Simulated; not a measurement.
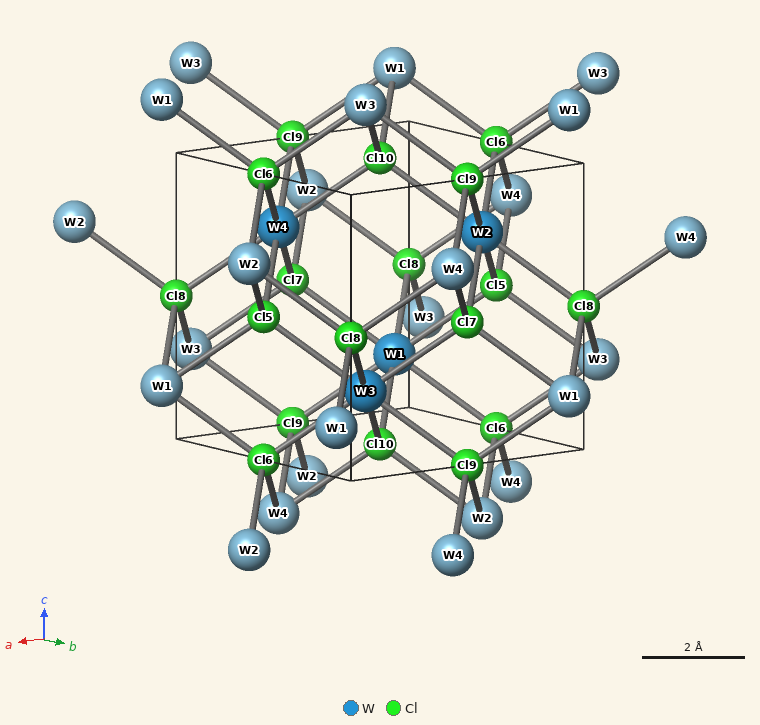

Fig. 1: The structure as given in the input (ball-and-stick view of the cell of the calculation, seen at an oblique angle; neighbours outside the cell are drawn fainter; atoms are numbered from 1 in the order of the input). Near neighbours in the crystal (not all of them lie inside the picture): W has 6 Cl at 2.48 Å; Cl has 4 W at 2.48 Å.

**Run report: W2Cl3, single-point calculation**

System: W2Cl3 (Pn-3m, 10 atoms in the cell).
Method: DFT, PBE, plane waves, PAW, no spin polarisation.

The structure was made by swapping elements on the sites of another compound; it need not be a known phase. Figures and captions count atoms from 1; the log counts them from 0 in places.

**The input**
```yaml
crystal:
  lattice:
    - [5.7336767735, 0.0, 0.0]
    - [0.0, 5.7336767735, 0.0]
    - [0.0, 0.0, 5.7336767735]
  atoms:
    - { symbol: W, position: [0.25, 0.25, 0.25] }
    - { symbol: W, position: [0.25, 0.75, 0.75] }
    - { symbol: W, position: [0.75, 0.75, 0.25] }
    - { symbol: W, position: [0.75, 0.25, 0.75] }
    - { symbol: Cl, position: [0.0, 0.5, 0.5] }
    - { symbol: Cl, position: [0.0, 0.5, 0.0] }
    - { symbol: Cl, position: [0.5, 0.0, 0.5] }
    - { symbol: Cl, position: [0.0, 0.0, 0.5] }
    - { symbol: Cl, position: [0.5, 0.0, 0.0] }
    - { symbol: Cl, position: [0.5, 0.5, 0.0] }
basis:
  ecutwfc: 420
  ecutrho_ratio: 12
kpoints:
  mp_grid: { grid: [3, 3, 3], shift: [0.5, 0.5, 0.5] }
hamiltonian:
  xc: pbe
scf:
  occupations: { method: gaussian, width: 0.1 }
output:
  forces: true
  eigenvalues: true
  stress: true
```

Launch command:
```bash
dft run input.yaml --threads 1 --pin off --max-ram 2560MiB --backend cpu --events-out ev --progress --plain --runs-dir out
```

**Log**
```
Engine: dft, aarch64-unknown-linux-gnu
Pseudopotentials: kind: paw
Pseudopotential: W, paw, valence charge 14, recommended cutoff 420 eV (normal), W.paw
Pseudopotential: Cl, paw, valence charge 7, recommended cutoff 420 eV (normal), Cl.paw
Functional definition: PBE
  parameter kappa = 0.804
  parameter beta = 0.06672455060314922
  exchange = pbe_x(kappa = kappa, mu = beta*pi^2/3)
  correlation = pbe_c(beta = beta)
Crystal: 10 atoms, lattice volume = 188.495 Å³
Basis set: ecut = 420 eV, 3743 PW (Γ), exchange–correlation on 144×144×144 points (8 copies of the dense FFT grid, shifted against one another)
Bands: 59, of which v1, the nominal top of the filled ones, is band 49 counted from 1 (48 counted from 0)
Symmetry: 48 space group operations
Space group: Pn-3m (ITA 224), of the structure as read, at distance tolerance 5.7e-5 Å
k-points: 4 of 27
Non-local potential: W, projectors of the file, l = 0: 3, l = 1: 2, l = 2: 2, l = 3: 1
Non-local potential: Cl, projectors of the file, l = 0: 2, l = 1: 2, l = 2: 2
PAW form: soft (Blöchl's): semilocal exchange-correlation on the pseudo side does not see the compensation charge
PAW one-centre angular grid: W, 590 points (default); XC on 64 Gauss nodes
PAW one-centre angular grid: Cl, 110 points (default); XC on 64 Gauss nodes
Initial density: superposition of atomic densities (neutral atoms: chi_scale 0, normalization atom), corrected by the library's trained network
Initial wavefunctions: pseudopotential atomic-orbital guess
Functional: x = pbe(κ = 0.804, μ = 0.2195149727645171), c = pbe(β = 0.06672455060314922)
SCF iter   1: F=—  HF=-48006.111354 eV  |F-HF|=—  |Δ(HF+E_count)|=         —  Δρ=8.30e-3  dr2=1.53e-1  ethr=1.77e-3  ⟨swp⟩=6.0  Hψ=923  notcnv=0
preconditioner: auto → LDOS  [insulator: Δε(μ)=0.154 eV  Ē_g=8.882 eV  σ=0.100 eV  W_gap=0.68  n_scr=32 (ndim 8)  ℏωp=22.0 eV  f_vac=0.019  D(μ)=9.47/eV (n_scr^D=80)  ε∞_Penn≈7.1  β→1.0]
SCF iter   2: F=—  HF=-48006.089263 eV  |F-HF|=—  |Δ(HF+E_count)|=   2.21e-2  Δρ=4.78e-3  dr2=2.96e-2  ethr=1.56e-4  ⟨swp⟩=3.0  Hψ=496  notcnv=0  defer=12
SCF iter   3: F=—  HF=-48006.084159 eV  |F-HF|=—  |Δ(HF+E_count)|=   5.10e-3  Δρ=8.51e-4  dr2=1.71e-3  ethr=3.02e-5  ⟨swp⟩=2.2  Hψ=417  notcnv=0  defer=12
SCF iter   4: F=—  HF=-48006.084110 eV  |F-HF|=—  |Δ(HF+E_count)|=   4.87e-5  Δρ=1.84e-4  dr2=7.29e-5  ethr=1.75e-6  ⟨swp⟩=2.0  Hψ=314  notcnv=0  defer=8
automatic band count: iteration 4 solves 58 bands in place of 59: the levels show a gap, and the empty bands left out lie too high to hold charge; the band table lists the bands solved (type scf.n_extra_bands for more)
SCF iter   5: F=—  HF=-48006.083918 eV  |F-HF|=—  |Δ(HF+E_count)|=   1.91e-4  Δρ=2.72e-5  dr2=5.94e-7  ethr=7.43e-8  ⟨swp⟩=2.0  Hψ=336  notcnv=0  defer=7
SCF iter   6: F=—  HF=-48006.083919 eV  |F-HF|=—  |Δ(HF+E_count)|=   7.27e-7  Δρ=6.18e-6  dr2=1.00e-7  ethr=1.02e-10  ⟨swp⟩=9.5  Hψ=1079  notcnv=0
SCF iter   7: F=-48006.083919 eV  HF=-48006.083919 eV  |F-HF|=3.70e-9  |Δ(HF+E_count)|=   7.09e-9  Δρ=9.83e-7  dr2=1.02e-9  ethr=1.02e-10  ⟨swp⟩=4.5  Hψ=766  notcnv=0
SCF 1 converged in 7 iterations: F = -48006.083919 eV  dr2 = 1.02e-9
  greatest PAW one-centre occupation: 0.999 electrons in one spin orbital (limit 2), on the W atom at site 3 (counted from 0), in its partial waves of l = 0
SCF converged after 7 iterations
Free energy (F): -48006.083919 eV
Harris-Foulkes:  -48006.083919 eV  (|F-HF|=3.70e-9)
Internal energy: -48006.032897 eV  (E = F + TS)
E sigma→0 (E₀):  -48006.058408 eV
Entropy (-TS):   -0.051022 eV (-5.102 meV/atom)
Fermi energy:    12.370490 eV
--- Per-component energies (eV) ---
  E_band       = -784.021402
  E_kinetic    = 2784.391157
  E_local      = -5451.397370  (includes V_loc(G=0)·N_el)
  E_nonlocal   = 184.935475
  E_hartree    = 1933.819977
  E_xc         = -1704.645936
  E_vxc        = -1681.024842  (∫ρ·V_xc dr)
  E_paw        = -38210.759779  (= ΣΔE_a)
  E_vpaw       = -488.566109  (= ΣTr[D̂ρ^β])
  E_aug_tail   = -0.000002  (compensation charges beyond the density's cutoff)
  E_ewald      = -7542.376420
  E_smearing   = -0.051022  (= −TS)
  E_closure    = 0.000000  (closes the sum)
  Σ components = -48006.083919   (vs F -48006.083919, Δ=0.00e0)
--- Forces (eV/Å), atoms counted from 1 ---
  atom   1  W      0.00000000    -0.00000000     0.00000000
  atom   2  W      0.00000000    -0.00000000    -0.00000000
  atom   3  W      0.00000000    -0.00000000    -0.00000000
  atom   4  W      0.00000000    -0.00000000    -0.00000000
  atom   5  Cl     0.00000000    -0.00000000     0.00000000
  atom   6  Cl     0.00000000     0.00000000     0.00000000
  atom   7  Cl    -0.00000000     0.00000000    -0.00000000
  atom   8  Cl     0.00000000     0.00000000     0.00000000
  atom   9  Cl     0.00000000    -0.00000000    -0.00000000
  atom  10  Cl     0.00000000     0.00000000    -0.00000000
  max |Σ_I F_I| component: 1.97e-17 eV/Å
--- Stress (GPa, compression-positive) ---
        0.236820       0.000000       0.000000
        0.000000       0.236820       0.000000
       -0.000000       0.000000       0.236820
  P = ⅓ Tr σ = 0.2368 GPa (2.368 kbar)
--- Band table (eV) ---
  k-point 0: bands = ["-61.8151", "-61.8144", "-61.8144", "-61.8144", "-26.2033", "-26.2033", "-26.1774", "-26.1774", "-26.1734", "-26.1728", "-26.1643", "-26.1643", "-26.0233", "-26.0096", "-26.0065", "-26.0065", "-6.9844", "-6.0707", "-6.0707", "-5.4931", "-5.4931", "-4.9076", "3.0337", "3.0337", "3.0849", "4.1696", "4.1696", "4.3353", "4.9686", "5.0232", "5.0232", "5.6035", "5.9326", "5.9326", "7.0111", "7.2648", "7.2648", "7.9030", "7.9891", "7.9891", "10.1930", "11.2284", "11.3596", "11.3596", "11.6806", "11.6806", "12.0931", "12.4338", "12.4338", "12.4873", "13.0339", "13.0339", "13.9886", "13.9886", "14.2607", "14.2607", "14.4792", "14.4881"]
  k-point 1: bands = ["-61.8148", "-61.8147", "-61.8144", "-61.8144", "-26.1959", "-26.1918", "-26.1883", "-26.1858", "-26.1701", "-26.1697", "-26.1689", "-26.1660", "-26.0184", "-26.0142", "-26.0068", "-26.0065", "-6.5379", "-6.5285", "-5.8655", "-5.7360", "-5.2688", "-5.2541", "3.4214", "3.4406", "3.7301", "3.7468", "4.6078", "4.7623", "5.0168", "5.2431", "5.3113", "5.4417", "5.7224", "5.7732", "5.8477", "5.9033", "7.3825", "7.4567", "7.8392", "7.9140", "11.0012", "11.2682", "11.6471", "11.7740", "11.8652", "11.8949", "11.9791", "12.1135", "12.2231", "12.2272", "12.8344", "13.0952", "13.8703", "13.8904", "13.9979", "14.3135", "14.7117", "14.7961"]
  k-point 2: bands = ["-61.8146", "-61.8146", "-61.8146", "-61.8145", "-26.1970", "-26.1970", "-26.1939", "-26.1744", "-26.1721", "-26.1721", "-26.1655", "-26.1651", "-26.0202", "-26.0112", "-26.0070", "-26.0070", "-6.3423", "-6.3423", "-6.0414", "-5.7927", "-5.4086", "-5.4086", "3.6837", "3.6837", "4.3280", "4.4860", "4.8090", "4.8090", "4.8333", "4.9913", "5.1499", "5.5932", "5.7397", "5.9859", "5.9859", "6.0381", "6.1604", "6.2156", "7.5659", "7.5659", "11.2496", "11.5284", "11.5928", "11.5928", "11.6356", "11.9496", "11.9496", "12.0805", "12.2934", "12.4027", "12.8421", "12.8421", "13.7691", "13.7691", "13.9082", "14.7289", "14.8260", "14.8260"]
  k-point 3: bands = ["-61.8146", "-61.8146", "-61.8146", "-61.8145", "-26.2037", "-26.2037", "-26.2037", "-26.1657", "-26.1657", "-26.1657", "-26.1648", "-26.1648", "-26.0246", "-26.0066", "-26.0066", "-26.0066", "-6.1576", "-6.1576", "-6.1576", "-5.6589", "-5.6589", "-5.6589", "4.1597", "4.5361", "4.5361", "4.5361", "4.9031", "4.9031", "4.9598", "4.9598", "4.9598", "5.0986", "6.0409", "6.0409", "6.0409", "6.1756", "6.1756", "6.1756", "6.5040", "6.5040", "11.0412", "11.3870", "11.3870", "11.3870", "11.6967", "11.6967", "11.8815", "11.8815", "11.8815", "12.9313", "12.9313", "12.9313", "13.7937", "13.7937", "13.7937", "15.7696", "15.7696", "15.7696"]
```

**Key numbers**

| quantity | value |
| --- | --- |
| outcome | converged |
| space group (tolerance 0.01 Å) | Pn-3m (224) |
| electrons treated | 98 |
| free energy | −48006.0839 eV |
| Fermi energy | 12.370 eV |
| gap on the k-point mesh | none (metallic) |
| pressure | 0.24 GPa |
| largest force (length of the vector) | under 0.001 eV/Å |
| hardware | 1 thread of Arm Neoverse V1, 112 GiB of memory available, shared host |
| wall time | 5.4 s |
| peak memory | 0.69 GiB |

Settings chosen away from the usual ones: kpoints.mp_grid.shift set to [0.5, 0.5, 0.5]; kpoints.mp_grid.grid set to [3, 3, 3] (from [8, 8, 8]); basis.ecutrho_ratio set to 12. These settings are looser than, or depart from, a standard set-up, so the numbers are not reference values for this system. Spin–orbit coupling is left out, which matters for W.
